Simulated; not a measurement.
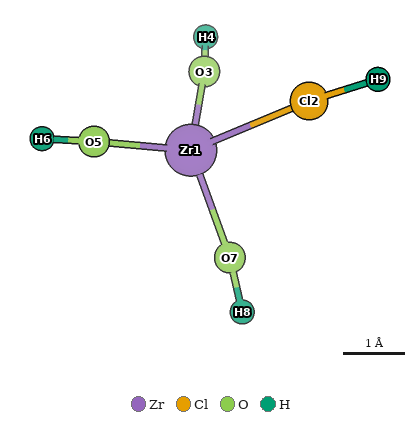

*The starting structure (ball-and-stick view, seen at a tilt; atoms are numbered from 1 in the order of the input). Sticks mark near contacts.*

# ZrH4ClO3: molecular dynamics (part 1 of 5)

- system: ZrH4ClO3, multiplicity 2
- method: UKS PBE0/def2-SVP

It belongs to a series of runs on one base structure; here: dynamics from the highest image of the converged band. Figures and captions count atoms from 1; the log counts them from 0 in places.

### Input file
```yaml
crystal:
  periodic: [false, false, false]
  atoms:
    - { symbol: Zr, position_ang: [-0.154451, -0.203243, -0.041218] }
    - { symbol: Cl, position_ang: [0.023467, 0.096357, 2.674087] }
    - { symbol: O, position_ang: [1.709553, -0.269424, -0.496801] }
    - { symbol: H, position_ang: [2.596333, -0.334292, -0.847365] }
    - { symbol: O, position_ang: [-1.108888, 1.367821, -0.592404] }
    - { symbol: H, position_ang: [-1.5583, 2.114601, -0.98471] }
    - { symbol: O, position_ang: [-1.128819, -1.858072, -0.082077] }
    - { symbol: H, position_ang: [-1.612083, -2.666574, -0.24426] }
    - { symbol: H, position_ang: [0.141186, 0.104327, 4.122246] }
magnetization:
  spin_polarized: true
  initial_magnetization: 1
basis:
  gaussian: { orbitals: def2-SVP }
hamiltonian:
  xc: pbe0
md:
  timestep: 0.5
  n_steps: 200
  ensemble: nve
  temperature: 300.0
  initial_velocities: maxwell_boltzmann
  seed: 3650
```

Command:
```bash
dft run input.yaml --threads 4 --pin off --max-ram 5120MiB --backend cpu --events-out ev --progress --plain --runs-dir out
```

### Log
```
Engine: dft, aarch64-unknown-linux-gnu
Functional definition: PBE0
  parameter a = 0.25
  parameter kappa = 0.804
  parameter beta = 0.06672455060314922
  exchange = (1 - a)*pbe_x(kappa = kappa, mu = beta*pi^2/3) + a*exact_x
  correlation = pbe_c(beta = beta)
1160 factors; integrals over basis functions are off by at most 4.2e-4 eV
mean field evaluation 1: about -19979.9572 eV, gradient 6.2e1 eV
mean field evaluation 2: about -19904.0526 eV, gradient 1.4e2 eV
mean field evaluation 4: about -19993.5289 eV, gradient 5.4e0 eV
mean field evaluation 8: about -19993.7484 eV, gradient 4.7e-1 eV
mean field evaluation 16: about -19993.7522 eV, gradient 5.9e-4 eV
mean field -19993.75215265 eV, -734.7568393579 hartree, gradient 5.4e-5 eV, S^2 0.758701; 0 other end points of the search recorded, 0 dependent functions left out
the calculation of the forces begins
reference -19993.75221782 eV, -734.7568417529 hartree; 29, 28 occupied and 82, 83 virtual orbitals, 1160 factors
md step     0: t =     0.00 fs  T =   300.0 K  F+E_penalty+E_count = -19993.75215265 eV  E_kin = 0.271446 eV  conserved = -19993.48070665 eV  (36 SCF iters)
these checks for a lower state are left out or cut short: starts, cluster_reference, orbital_swaps, neighbouring_geometries, increment
1160 factors; integrals over basis functions are off by at most 4.1e-4 eV
mean field -19993.74746414 eV, -734.7566670585 hartree, gradient 1.6e-5 eV, S^2 0.758346; 0 other end points of the search recorded, 0 dependent functions left out
the calculation of the forces begins
reference -19993.74752928 eV, -734.7566694523 hartree; 29, 28 occupied and 82, 83 virtual orbitals, 1160 factors
md step     1: t =     0.50 fs  T =   295.0 K  F+E_penalty+E_count = -19993.74746414 eV  E_kin = 0.266914 eV  conserved = -19993.48055045 eV  (38 SCF iters)
[... from here on the SCF iterations and repeated set-up lines of each step are left out, up to the last step ...]
md step     2: t =     1.00 fs  T =   282.8 K  F+E_penalty+E_count = -19993.73608649 eV  E_kin = 0.255889 eV  conserved = -19993.48019700 eV  (39 SCF iters)
md step     3: t =     1.50 fs  T =   269.2 K  F+E_penalty+E_count = -19993.72345700 eV  E_kin = 0.243616 eV  conserved = -19993.47984119 eV  (38 SCF iters)
md step     4: t =     2.00 fs  T =   260.2 K  F+E_penalty+E_count = -19993.71508586 eV  E_kin = 0.235418 eV  conserved = -19993.47966801 eV  (38 SCF iters)
md step     5: t =     2.50 fs  T =   258.5 K  F+E_penalty+E_count = -19993.71368747 eV  E_kin = 0.233929 eV  conserved = -19993.47975853 eV  (39 SCF iters)
md step     6: t =     3.00 fs  T =   262.9 K  F+E_penalty+E_count = -19993.71790957 eV  E_kin = 0.237856 eV  conserved = -19993.48005396 eV  (39 SCF iters)
md step     7: t =     3.50 fs  T =   268.4 K  F+E_penalty+E_count = -19993.72321531 eV  E_kin = 0.242818 eV  conserved = -19993.48039744 eV  (40 SCF iters)
md step     8: t =     4.00 fs  T =   269.3 K  F+E_penalty+E_count = -19993.72430717 eV  E_kin = 0.243691 eV  conserved = -19993.48061652 eV  (40 SCF iters)
md step     9: t =     4.50 fs  T =   262.2 K  F+E_penalty+E_count = -19993.71784523 eV  E_kin = 0.237253 eV  conserved = -19993.48059214 eV  (39 SCF iters)
md step    10: t =     5.00 fs  T =   247.5 K  F+E_penalty+E_count = -19993.70429986 eV  E_kin = 0.223987 eV  conserved = -19993.48031294 eV  (39 SCF iters)
md step    11: t =     5.50 fs  T =   230.1 K  F+E_penalty+E_count = -19993.68806914 eV  E_kin = 0.208163 eV  conserved = -19993.47990577 eV  (39 SCF iters)
md step    12: t =     6.00 fs  T =   216.4 K  F+E_penalty+E_count = -19993.67544665 eV  E_kin = 0.195846 eV  conserved = -19993.47960073 eV  (40 SCF iters)
md step    13: t =     6.50 fs  T =   211.6 K  F+E_penalty+E_count = -19993.67108774 eV  E_kin = 0.191492 eV  conserved = -19993.47959601 eV  (40 SCF iters)
md step    14: t =     7.00 fs  T =   215.7 K  F+E_penalty+E_count = -19993.67504333 eV  E_kin = 0.195139 eV  conserved = -19993.47990398 eV  (40 SCF iters)
md step    15: t =     7.50 fs  T =   223.5 K  F+E_penalty+E_count = -19993.68259687 eV  E_kin = 0.202265 eV  conserved = -19993.48033158 eV  (40 SCF iters)
md step    16: t =     8.00 fs  T =   228.3 K  F+E_penalty+E_count = -19993.68716828 eV  E_kin = 0.206545 eV  conserved = -19993.48062346 eV  (40 SCF iters)
md step    17: t =     8.50 fs  T =   225.0 K  F+E_penalty+E_count = -19993.68420131 eV  E_kin = 0.203573 eV  conserved = -19993.48062827 eV  (40 SCF iters)
md step    18: t =     9.00 fs  T =   213.5 K  F+E_penalty+E_count = -19993.67353609 eV  E_kin = 0.193170 eV  conserved = -19993.48036563 eV  (36 SCF iters)
md step    19: t =     9.50 fs  T =   198.0 K  F+E_penalty+E_count = -19993.65916600 eV  E_kin = 0.179176 eV  conserved = -19993.47999041 eV  (40 SCF iters)
md step    20: t =    10.00 fs  T =   184.7 K  F+E_penalty+E_count = -19993.64686245 eV  E_kin = 0.167158 eV  conserved = -19993.47970423 eV  (41 SCF iters)
md step    21: t =    10.50 fs  T =   178.4 K  F+E_penalty+E_count = -19993.64105883 eV  E_kin = 0.161409 eV  conserved = -19993.47964992 eV  (34 SCF iters)
md step    22: t =    11.00 fs  T =   179.9 K  F+E_penalty+E_count = -19993.64261868 eV  E_kin = 0.162776 eV  conserved = -19993.47984289 eV  (34 SCF iters)
md step    23: t =    11.50 fs  T =   186.1 K  F+E_penalty+E_count = -19993.64857086 eV  E_kin = 0.168396 eV  conserved = -19993.48017441 eV  (40 SCF iters)
md step    24: t =    12.00 fs  T =   191.5 K  F+E_penalty+E_count = -19993.65378414 eV  E_kin = 0.173308 eV  conserved = -19993.48047596 eV  (40 SCF iters)
md step    25: t =    12.50 fs  T =   191.2 K  F+E_penalty+E_count = -19993.65359906 eV  E_kin = 0.173002 eV  conserved = -19993.48059702 eV  (41 SCF iters)
md step    26: t =    13.00 fs  T =   183.2 K  F+E_penalty+E_count = -19993.64619865 eV  E_kin = 0.165736 eV  conserved = -19993.48046273 eV  (40 SCF iters)
md step    27: t =    13.50 fs  T =   169.8 K  F+E_penalty+E_count = -19993.63375484 eV  E_kin = 0.153639 eV  conserved = -19993.48011626 eV  (40 SCF iters)
md step    28: t =    14.00 fs  T =   156.9 K  F+E_penalty+E_count = -19993.62168252 eV  E_kin = 0.141952 eV  conserved = -19993.47973030 eV  (40 SCF iters)
md step    29: t =    14.50 fs  T =   150.7 K  F+E_penalty+E_count = -19993.61592319 eV  E_kin = 0.136388 eV  conserved = -19993.47953495 eV  (34 SCF iters)
md step    30: t =    15.00 fs  T =   154.5 K  F+E_penalty+E_count = -19993.61944808 eV  E_kin = 0.139784 eV  conserved = -19993.47966371 eV  (34 SCF iters)
md step    31: t =    15.50 fs  T =   166.0 K  F+E_penalty+E_count = -19993.63027804 eV  E_kin = 0.150237 eV  conserved = -19993.48004088 eV  (35 SCF iters)
md step    32: t =    16.00 fs  T =   179.3 K  F+E_penalty+E_count = -19993.64263309 eV  E_kin = 0.162200 eV  conserved = -19993.48043288 eV  (40 SCF iters)
md step    33: t =    16.50 fs  T =   187.7 K  F+E_penalty+E_count = -19993.65045888 eV  E_kin = 0.169843 eV  conserved = -19993.48061593 eV  (40 SCF iters)
md step    34: t =    17.00 fs  T =   188.3 K  F+E_penalty+E_count = -19993.65086431 eV  E_kin = 0.170356 eV  conserved = -19993.48050821 eV  (40 SCF iters)
md step    35: t =    17.50 fs  T =   182.6 K  F+E_penalty+E_count = -19993.64543644 eV  E_kin = 0.165244 eV  conserved = -19993.48019229 eV  (40 SCF iters)
md step    36: t =    18.00 fs  T =   175.9 K  F+E_penalty+E_count = -19993.63901229 eV  E_kin = 0.159160 eV  conserved = -19993.47985249 eV  (40 SCF iters)
md step    37: t =    18.50 fs  T =   173.7 K  F+E_penalty+E_count = -19993.63683908 eV  E_kin = 0.157165 eV  conserved = -19993.47967455 eV  (37 SCF iters)
md step    38: t =    19.00 fs  T =   179.0 K  F+E_penalty+E_count = -19993.64169330 eV  E_kin = 0.161943 eV  conserved = -19993.47974997 eV  (34 SCF iters)
md step    39: t =    19.50 fs  T =   190.5 K  F+E_penalty+E_count = -19993.65244394 eV  E_kin = 0.172409 eV  conserved = -19993.48003500 eV  (40 SCF iters)
md step    40: t =    20.00 fs  T =   203.7 K  F+E_penalty+E_count = -19993.66470315 eV  E_kin = 0.184318 eV  conserved = -19993.48038515 eV  (40 SCF iters)
md step    41: t =    20.50 fs  T =   212.7 K  F+E_penalty+E_count = -19993.67306208 eV  E_kin = 0.192431 eV  conserved = -19993.48063154 eV  (40 SCF iters)
md step    42: t =    21.00 fs  T =   213.4 K  F+E_penalty+E_count = -19993.67374887 eV  E_kin = 0.193100 eV  conserved = -19993.48064888 eV  (40 SCF iters)
md step    43: t =    21.50 fs  T =   205.8 K  F+E_penalty+E_count = -19993.66659735 eV  E_kin = 0.186193 eV  conserved = -19993.48040466 eV  (40 SCF iters)
md step    44: t =    22.00 fs  T =   194.0 K  F+E_penalty+E_count = -19993.65549612 eV  E_kin = 0.175499 eV  conserved = -19993.47999689 eV  (40 SCF iters)
md step    45: t =    22.50 fs  T =   184.7 K  F+E_penalty+E_count = -19993.64679245 eV  E_kin = 0.167153 eV  conserved = -19993.47963970 eV  (34 SCF iters)
md step    46: t =    23.00 fs  T =   183.9 K  F+E_penalty+E_count = -19993.64597039 eV  E_kin = 0.166417 eV  conserved = -19993.47955351 eV  (35 SCF iters)
md step    47: t =    23.50 fs  T =   192.9 K  F+E_penalty+E_count = -19993.65433146 eV  E_kin = 0.174528 eV  conserved = -19993.47980391 eV  (34 SCF iters)
md step    48: t =    24.00 fs  T =   207.6 K  F+E_penalty+E_count = -19993.66804099 eV  E_kin = 0.187803 eV  conserved = -19993.48023847 eV  (40 SCF iters)
md step    49: t =    24.50 fs  T =   220.8 K  F+E_penalty+E_count = -19993.68042222 eV  E_kin = 0.199824 eV  conserved = -19993.48059848 eV  (40 SCF iters)
md step    50: t =    25.00 fs  T =   226.8 K  F+E_penalty+E_count = -19993.68588260 eV  E_kin = 0.205189 eV  conserved = -19993.48069380 eV  (40 SCF iters)
md step    51: t =    25.50 fs  T =   223.6 K  F+E_penalty+E_count = -19993.68286053 eV  E_kin = 0.202360 eV  conserved = -19993.48050062 eV  (40 SCF iters)
md step    52: t =    26.00 fs  T =   214.5 K  F+E_penalty+E_count = -19993.67424705 eV  E_kin = 0.194098 eV  conserved = -19993.48014865 eV  (40 SCF iters)
md step    53: t =    26.50 fs  T =   205.1 K  F+E_penalty+E_count = -19993.66542356 eV  E_kin = 0.185587 eV  conserved = -19993.47983624 eV  (39 SCF iters)
md step    54: t =    27.00 fs  T =   200.6 K  F+E_penalty+E_count = -19993.66120212 eV  E_kin = 0.181478 eV  conserved = -19993.47972403 eV  (40 SCF iters)
md step    55: t =    27.50 fs  T =   202.8 K  F+E_penalty+E_count = -19993.66332681 eV  E_kin = 0.183471 eV  conserved = -19993.47985537 eV  (33 SCF iters)
md step    56: t =    28.00 fs  T =   209.6 K  F+E_penalty+E_count = -19993.66977527 eV  E_kin = 0.189629 eV  conserved = -19993.48014662 eV  (39 SCF iters)
md step    57: t =    28.50 fs  T =   216.2 K  F+E_penalty+E_count = -19993.67603413 eV  E_kin = 0.195591 eV  conserved = -19993.48044335 eV  (38 SCF iters)
md step    58: t =    29.00 fs  T =   217.6 K  F+E_penalty+E_count = -19993.67751078 eV  E_kin = 0.196916 eV  conserved = -19993.48059442 eV  (40 SCF iters)
md step    59: t =    29.50 fs  T =   211.5 K  F+E_penalty+E_count = -19993.67192168 eV  E_kin = 0.191413 eV  conserved = -19993.48050836 eV  (40 SCF iters)
md step    60: t =    30.00 fs  T =   199.5 K  F+E_penalty+E_count = -19993.66070965 eV  E_kin = 0.180512 eV  conserved = -19993.48019737 eV  (40 SCF iters)
md step    61: t =    30.50 fs  T =   186.8 K  F+E_penalty+E_count = -19993.64877821 eV  E_kin = 0.168976 eV  conserved = -19993.47980252 eV  (40 SCF iters)
md step    62: t =    31.00 fs  T =   179.8 K  F+E_penalty+E_count = -19993.64223295 eV  E_kin = 0.162682 eV  conserved = -19993.47955096 eV  (34 SCF iters)
md step    63: t =    31.50 fs  T =   182.7 K  F+E_penalty+E_count = -19993.64490944 eV  E_kin = 0.165295 eV  conserved = -19993.47961419 eV  (34 SCF iters)
md step    64: t =    32.00 fs  T =   194.3 K  F+E_penalty+E_count = -19993.65581613 eV  E_kin = 0.175847 eV  conserved = -19993.47996903 eV  (40 SCF iters)
md step    65: t =    32.50 fs  T =   209.0 K  F+E_penalty+E_count = -19993.66951000 eV  E_kin = 0.189107 eV  conserved = -19993.48040282 eV  (40 SCF iters)
md step    66: t =    33.00 fs  T =   219.5 K  F+E_penalty+E_count = -19993.67930513 eV  E_kin = 0.198637 eV  conserved = -19993.48066781 eV  (38 SCF iters)
md step    67: t =    33.50 fs  T =   221.5 K  F+E_penalty+E_count = -19993.68105900 eV  E_kin = 0.200422 eV  conserved = -19993.48063714 eV  (39 SCF iters)
md step    68: t =    34.00 fs  T =   215.3 K  F+E_penalty+E_count = -19993.67517374 eV  E_kin = 0.194818 eV  conserved = -19993.48035532 eV  (38 SCF iters)
md step    69: t =    34.50 fs  T =   205.5 K  F+E_penalty+E_count = -19993.66596445 eV  E_kin = 0.185974 eV  conserved = -19993.47998996 eV  (38 SCF iters)
md step    70: t =    35.00 fs  T =   198.2 K  F+E_penalty+E_count = -19993.65908942 eV  E_kin = 0.179355 eV  conserved = -19993.47973397 eV  (38 SCF iters)
md step    71: t =    35.50 fs  T =   197.7 K  F+E_penalty+E_count = -19993.65855792 eV  E_kin = 0.178852 eV  conserved = -19993.47970565 eV  (39 SCF iters)
md step    72: t =    36.00 fs  T =   204.4 K  F+E_penalty+E_count = -19993.66487396 eV  E_kin = 0.184978 eV  conserved = -19993.47989574 eV  (39 SCF iters)
md step    73: t =    36.50 fs  T =   215.5 K  F+E_penalty+E_count = -19993.67514398 eV  E_kin = 0.194955 eV  conserved = -19993.48018901 eV  (38 SCF iters)
md step    74: t =    37.00 fs  T =   225.9 K  F+E_penalty+E_count = -19993.68484770 eV  E_kin = 0.204415 eV  conserved = -19993.48043312 eV  (38 SCF iters)
md step    75: t =    37.50 fs  T =   231.8 K  F+E_penalty+E_count = -19993.69023405 eV  E_kin = 0.209731 eV  conserved = -19993.48050308 eV  (39 SCF iters)
md step    76: t =    38.00 fs  T =   232.0 K  F+E_penalty+E_count = -19993.69029444 eV  E_kin = 0.209947 eV  conserved = -19993.48034782 eV  (38 SCF iters)
md step    77: t =    38.50 fs  T =   229.3 K  F+E_penalty+E_count = -19993.68752623 eV  E_kin = 0.207499 eV  conserved = -19993.48002771 eV  (37 SCF iters)
md step    78: t =    39.00 fs  T =   229.0 K  F+E_penalty+E_count = -19993.68691104 eV  E_kin = 0.207190 eV  conserved = -19993.47972071 eV  (39 SCF iters)
md step    79: t =    39.50 fs  T =   235.9 K  F+E_penalty+E_count = -19993.69313050 eV  E_kin = 0.213492 eV  conserved = -19993.47963886 eV  (39 SCF iters)
md step    80: t =    40.00 fs  T =   251.4 K  F+E_penalty+E_count = -19993.70736993 eV  E_kin = 0.227498 eV  conserved = -19993.47987179 eV  (39 SCF iters)
md step    81: t =    40.50 fs  T =   271.6 K  F+E_penalty+E_count = -19993.72601590 eV  E_kin = 0.245719 eV  conserved = -19993.48029667 eV  (39 SCF iters)
md step    82: t =    41.00 fs  T =   289.4 K  F+E_penalty+E_count = -19993.74252124 eV  E_kin = 0.261860 eV  conserved = -19993.48066079 eV  (38 SCF iters)
md step    83: t =    41.50 fs  T =   298.9 K  F+E_penalty+E_count = -19993.75122773 eV  E_kin = 0.270469 eV  conserved = -19993.48075856 eV  (37 SCF iters)
md step    84: t =    42.00 fs  T =   298.4 K  F+E_penalty+E_count = -19993.75053342 eV  E_kin = 0.269985 eV  conserved = -19993.48054886 eV  (39 SCF iters)
md step    85: t =    42.50 fs  T =   291.1 K  F+E_penalty+E_count = -19993.74358976 eV  E_kin = 0.263436 eV  conserved = -19993.48015347 eV  (39 SCF iters)
md step    86: t =    43.00 fs  T =   283.7 K  F+E_penalty+E_count = -19993.73646015 eV  E_kin = 0.256682 eV  conserved = -19993.47977838 eV  (39 SCF iters)
md step    87: t =    43.50 fs  T =   282.2 K  F+E_penalty+E_count = -19993.73494374 eV  E_kin = 0.255339 eV  conserved = -19993.47960466 eV  (39 SCF iters)
md step    88: t =    44.00 fs  T =   289.6 K  F+E_penalty+E_count = -19993.74175905 eV  E_kin = 0.262059 eV  conserved = -19993.47970033 eV  (39 SCF iters)
md step    89: t =    44.50 fs  T =   304.4 K  F+E_penalty+E_count = -19993.75545943 eV  E_kin = 0.275461 eV  conserved = -19993.47999893 eV  (38 SCF iters)
md step    90: t =    45.00 fs  T =   321.7 K  F+E_penalty+E_count = -19993.77143456 eV  E_kin = 0.291086 eV  conserved = -19993.48034842 eV  (38 SCF iters)
md step    91: t =    45.50 fs  T =   335.6 K  F+E_penalty+E_count = -19993.78426898 eV  E_kin = 0.303681 eV  conserved = -19993.48058776 eV  (38 SCF iters)
md step    92: t =    46.00 fs  T =   342.3 K  F+E_penalty+E_count = -19993.79028406 eV  E_kin = 0.309678 eV  conserved = -19993.48060625 eV  (38 SCF iters)
md step    93: t =    46.50 fs  T =   341.4 K  F+E_penalty+E_count = -19993.78927086 eV  E_kin = 0.308882 eV  conserved = -19993.48038870 eV  (38 SCF iters)
md step    94: t =    47.00 fs  T =   336.7 K  F+E_penalty+E_count = -19993.78466915 eV  E_kin = 0.304622 eV  conserved = -19993.48004674 eV  (38 SCF iters)
md step    95: t =    47.50 fs  T =   333.7 K  F+E_penalty+E_count = -19993.78176947 eV  E_kin = 0.301978 eV  conserved = -19993.47979175 eV  (38 SCF iters)
md step    96: t =    48.00 fs  T =   336.7 K  F+E_penalty+E_count = -19993.78447214 eV  E_kin = 0.304665 eV  conserved = -19993.47980749 eV  (38 SCF iters)
md step    97: t =    48.50 fs  T =   345.3 K  F+E_penalty+E_count = -19993.79254500 eV  E_kin = 0.312444 eV  conserved = -19993.48010082 eV  (36 SCF iters)
md step    98: t =    49.00 fs  T =   354.8 K  F+E_penalty+E_count = -19993.80155404 eV  E_kin = 0.321075 eV  conserved = -19993.48047867 eV  (37 SCF iters)
md step    99: t =    49.50 fs  T =   359.3 K  F+E_penalty+E_count = -19993.80575415 eV  E_kin = 0.325061 eV  conserved = -19993.48069298 eV  (38 SCF iters)
md step   100: t =    50.00 fs  T =   355.0 K  F+E_penalty+E_count = -19993.80184768 eV  E_kin = 0.321238 eV  conserved = -19993.48060963 eV  (38 SCF iters)
md step   101: t =    50.50 fs  T =   343.5 K  F+E_penalty+E_count = -19993.79107068 eV  E_kin = 0.310795 eV  conserved = -19993.48027605 eV  (37 SCF iters)
md step   102: t =    51.00 fs  T =   330.1 K  F+E_penalty+E_count = -19993.77851783 eV  E_kin = 0.298642 eV  conserved = -19993.47987535 eV  (38 SCF iters)
md step   103: t =    51.50 fs  T =   321.3 K  F+E_penalty+E_count = -19993.77035157 eV  E_kin = 0.290732 eV  conserved = -19993.47961929 eV  (39 SCF iters)
md step   104: t =    52.00 fs  T =   321.5 K  F+E_penalty+E_count = -19993.77053488 eV  E_kin = 0.290898 eV  conserved = -19993.47963657 eV  (38 SCF iters)
md step   105: t =    52.50 fs  T =   330.4 K  F+E_penalty+E_count = -19993.77882165 eV  E_kin = 0.298910 eV  conserved = -19993.47991166 eV  (38 SCF iters)
md step   106: t =    53.00 fs  T =   343.3 K  F+E_penalty+E_count = -19993.79095901 eV  E_kin = 0.310652 eV  conserved = -19993.48030694 eV  (38 SCF iters)
md step   107: t =    53.50 fs  T =   353.8 K  F+E_penalty+E_count = -19993.80079812 eV  E_kin = 0.320157 eV  conserved = -19993.48064081 eV  (39 SCF iters)
md step   108: t =    54.00 fs  T =   356.3 K  F+E_penalty+E_count = -19993.80314038 eV  E_kin = 0.322377 eV  conserved = -19993.48076369 eV  (39 SCF iters)
md step   109: t =    54.50 fs  T =   348.7 K  F+E_penalty+E_count = -19993.79610822 eV  E_kin = 0.315500 eV  conserved = -19993.48060802 eV  (39 SCF iters)
md step   110: t =    55.00 fs  T =   333.7 K  F+E_penalty+E_count = -19993.78218216 eV  E_kin = 0.301956 eV  conserved = -19993.48022574 eV  (39 SCF iters)
md step   111: t =    55.50 fs  T =   317.8 K  F+E_penalty+E_count = -19993.76731597 eV  E_kin = 0.287517 eV  conserved = -19993.47979864 eV  (39 SCF iters)
md step   112: t =    56.00 fs  T =   307.8 K  F+E_penalty+E_count = -19993.75807503 eV  E_kin = 0.278509 eV  conserved = -19993.47956635 eV  (39 SCF iters)
```

The PBE0/def2-SVP dynamics run behind this (9 atoms in its input) needed 8.7 min on 4 threads of Arm Neoverse V2, with a peak memory of 0.37 GiB. The host was shared, and the program was a development build.
